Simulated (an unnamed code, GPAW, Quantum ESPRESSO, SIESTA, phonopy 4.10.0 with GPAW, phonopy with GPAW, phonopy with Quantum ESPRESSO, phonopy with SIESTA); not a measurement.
# Rb3SI (Pm-3m): modes at Γ in several programs, part 3 of 3

Wanted: relaxed cell and Γ modes of Rb3SI (Pm-3m), from more than one program.

Quantum ESPRESSO 7.5; DFT PBE, plane waves, GBRV ultrasoft pseudopotentials (first level; the others are named where they enter).

So far, highest optical zone-centre mode (no LO-TO term) (cm⁻¹): step 5 (from forces to phonons, Quantum ESPRESSO PBE (own cell)) 174; step 8 (force constants by phonopy, GPAW PBE (own cell)) 174; step 12 (force constants by phonopy, SIESTA PBE SZP (own cell)) 190.

The structure was built from a prototype and need not be the compound's stable phase.

## Step 15: Force constants by phonopy, GPAW PBE szp(dzp)

Level of this step: DFT PBE, scalar-relativistic, numerical atomic orbitals (szp(dzp)), GPAW PAW setups (phonopy 4.10.0 with GPAW).

File phonons.py:

```python
import numpy as np
import phonopy

ph = phonopy.load('phonopy_disp.yaml', produce_fc=False, is_nac=False)
f = np.load('forces.npy')
ph.forces = f - f.mean(axis=1, keepdims=True)
ph.produce_force_constants()
ph.symmetrize_force_constants()
ph.run_qpoints([[0, 0, 0]])
print('THz', np.round(ph.qpoints.frequencies[0], 3))
ph.set_irreps([0, 0, 0], degeneracy_tolerance=0.05)
ph.show_irreps()
```

Started as:

```sh
> python phonons.py
```

The log of the run:

```text
THz [-2.912 -2.912 -2.912 -0.     0.     0.     0.331  0.331  0.331  2.173
  2.173  2.173  6.991  6.991  6.991]

-------------------------------
  Irreducible representations
-------------------------------
q-point: [0. 0. 0.]
Point group: m-3m
Point group at q-point: m-3m

Original rotation matrices:

     1         2         3         4         5         6
 --------  --------  --------  --------  --------  --------
  1  0  0  -1  0  0   0 -1  0   0  1  0  -1  0  0   1  0  0
  0  1  0   0 -1  0   1  0  0  -1  0  0   0 -1  0   0  1  0
  0  0  1   0  0 -1   0  0  1   0  0 -1   0  0  1   0  0 -1

     7         8         9        10        11        12
 --------  --------  --------  --------  --------  --------
[...]
13        14        15        16        17        18
 --------  --------  --------  --------  --------  --------
[...]
37        38        39        40        41        42
[...]
43        44        45        46        47        48
[...]
Transformation matrix:

 1.000  0.000  0.000
 0.000  1.000  0.000
[...]
C2        sgd       C3        S6        C4        S4
[...]
C3        S6        C2        sgd       C3        S6
[...]
C4        S4        C3        S6        C4        S4
[...]
C3        S6        C2        sgd       C3        S6
 --------  --------  --------  --------  --------  --------
[...]
C2        sgd       C3        S6        C4        S4
 --------  --------  --------  --------  --------  --------
[...]
0  0 -1   0  0  1   0  0 -1   0  0  1   0  0 -1   0  0  1
  0 -1  0   0  1  0  -1  0  0   1  0  0   0  1  0   0 -1  0

Character table:

  1 (  -2.912): T2u
    ( 3,   0.0) ( 3, 180.0) ( 1, 180.0) ( 1,   0.0) ( 1, 180.0) ( 1,   0.0)
    ( 1, 180.0) ( 1,   0.0) ( 1, 180.0) ( 1,   0.0) ( 1,   0.0) ( 1, 180.0)
    ( 1, 180.0) ( 1,   0.0) ( 1,   0.0) ( 1, 180.0) ( 0,   0.0) ( 0,   0.0)
[...]
4 (  -0.000): T1u
[...]
7 (   0.331): T1u
[...]
10 (   2.173): T1u
[...]
13 (   6.991): T1u
[...]
( 0,   0.0) ( 0,   0.0) ( 1, 180.0) ( 1,   0.0) ( 0,   0.0) ( 0,   0.0)
    ( 1, 180.0) ( 1,   0.0) ( 0,   0.0) ( 0,   0.0) ( 1,   0.0) ( 1, 180.0)
```

Worked out from the results:

- highest optical zone-centre mode (no LO-TO term): 233.2 cm⁻¹
- lowest optical zone-centre mode: -97.12 cm⁻¹

No LO-TO term; unit eigenvectors of the mass-weighted matrix. The modes at Γ (shares of kinetic energy by element, %) (negative means imaginary):

```csv
mode,frequency (cm⁻¹),symmetry,I %,S %,Rb %
1,-97.1,T2u,0,0,100
2,-97.1,T2u,0,0,100
3,-97.1,T2u,0,0,100
4,0.0,T1u,31,8,62
5,0.0,T1u,31,8,62
6,0.0,T1u,31,8,62
7,11.1,T1u,60,0,40
8,11.1,T1u,60,0,40
9,11.1,T1u,60,0,40
10,72.5,T1u,9,17,74
11,72.5,T1u,9,17,74
12,72.5,T1u,9,17,74
13,233.2,T1u,0,75,25
14,233.2,T1u,0,75,25
15,233.2,T1u,0,75,25
```

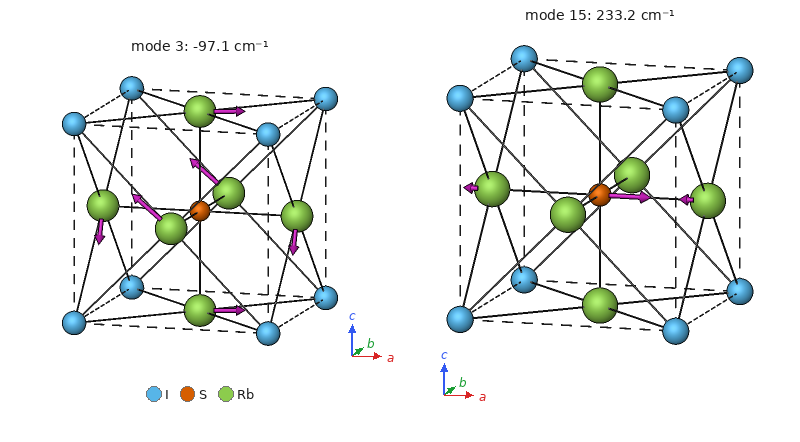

Displacement patterns of modes 3 and 15 at Γ; arrows are exaggerated. Some periodic images of atoms are drawn too.

The highest optical mode goes from 174 cm⁻¹ in the first level to 233 cm⁻¹ in the same cell.

## Step 16: Side by side: Quantum ESPRESSO PBE GBRV ultrasoft 40 (own cell) and GPAW PBE szp(dzp)

Numbers from this step:

```
root-mean-square difference : 55.3 cm⁻¹
largest difference          : 85.32 cm⁻¹
```

Optical modes, paired by symmetry label. Frequencies side by side, by row:

```csv
q (reciprocal lattice),mode,Quantum ESPRESSO PBE GBRV ultrasoft 40 (own cell) (cm⁻¹),GPAW PBE szp(dzp) (cm⁻¹)
0 0 0,1,-25.47,11.05
0 0 0,2,-25.47,11.05
0 0 0,3,-25.47,11.05
0 0 0,4,-11.8,-97.12
0 0 0,5,-11.8,-97.12
0 0 0,6,-11.8,-97.12
0 0 0,10,61.61,72.47
0 0 0,11,61.61,72.47
0 0 0,12,61.61,72.47
0 0 0,13,174,233.2
0 0 0,14,174,233.2
0 0 0,15,174,233.2
```

The largest difference on the solved modes is 85.3 cm⁻¹, 49 % of the first level's highest frequency, on a mode that goes from 12i to 97i cm⁻¹.

## Step 17: The ladder

Results are set side by side.

Optical modes at the zone centre, no LO-TO term. Levels:

```csv
level,volume (Å³/atom),highest (cm⁻¹),median (cm⁻¹),lowest optical (cm⁻¹),imaginary modes
Quantum ESPRESSO PBE GBRV ultrasoft 40 (own cell),51.05,174,24.9,-25.5,6
GPAW PBE 500 (own cell),51.09,173.6,24.2,-24.5,6
SIESTA PBE SZP (own cell),55.34,189.8,18.2,-64.1,6
GPAW PBE szp(dzp),51.05,233.2,41.8,-97.1,3
```

The highest mode spans 173.6 to 233.2 cm⁻¹ over the rows.

## Step 18: Outcome

```
space group after relaxation                                                       : Pm-3m
highest and lowest optical mode, Quantum ESPRESSO PBE GBRV ultrasoft 40 (own cell) : 174 and -26 cm⁻¹
highest and lowest optical mode, GPAW PBE 500 (own cell)                           : 174 and -24 cm⁻¹
highest and lowest optical mode, SIESTA PBE SZP (own cell)                         : 190 and -64 cm⁻¹
highest and lowest optical mode, GPAW PBE szp(dzp)                                 : 233 and -97 cm⁻¹
highest optical zone-centre mode (no LO-TO term) (first level)                     : 174.0 cm⁻¹
```

What this shows: With Quantum ESPRESSO PBE the optical modes of Rb3SI at the zone centre run from 25i to 174 cm⁻¹, so the structure is a saddle point at this level. Without the LO-TO term the highest polar mode is the transverse one. In the first level's cell, GPAW PBE szp(dzp) misses Quantum ESPRESSO PBE GBRV ultrasoft 40 by 32 % of its highest frequency (root mean square). Each in its own relaxed cell, GPAW PBE 500 misses Quantum ESPRESSO PBE GBRV ultrasoft 40 by 0.44 %, and SIESTA PBE SZP, the farthest, misses it by 16 % of its highest frequency (root mean square). Of the further levels GPAW PBE 500 (own cell) and SIESTA PBE SZP (own cell) stand closest, 16 % apart by the same measure. Imaginary modes count as negative numbers here; near zero a small change of the force constants moves a frequency far, so these shares overstate differences in soft modes and another measure could rank the levels otherwise. The forces of GPAW PBE szp(dzp) don't sum to zero, a ripple of the grid, which takes part in the differences above. Where modes are paired by rank, a crossing of modes can hide larger changes than these shares show. Every level has imaginary modes at the zone centre, so this structure is a saddle point. No LO-TO term was added to the displaced-cell results, so polar modes near Γ lack their splitting. These are harmonic frequencies at zero temperature: anharmonic shifts and linewidths and thermal expansion are left out. Spin-orbit coupling is left out, which can matter for the heavy elements here. The structure is a hypothetical one, built on a prototype.

Measured cost (PBE, Rb3SI, 5 atoms, k-mesh 4×4×4), on shared hosts:

| program | run | cutoff | basis | supercell | hardware | wall time |
| --- | --- | --- | --- | --- | --- | --- |
| unnamed code | SCF | 420 eV | – | – | 2 threads of Arm Neoverse V1 | 2.9 s |

[Host names and launcher messages were left out of these logs when they were recorded.]

[Logs are printed without paths, hosts, clocks, repeated set-up lines and the standing remarks that a program may print on its own settings, such as how far it seeks lower states.]

[Hosts, paths, dates, database ids (printed as entryN), source tags and the programs' standing remarks are cut or masked in the printed files.]
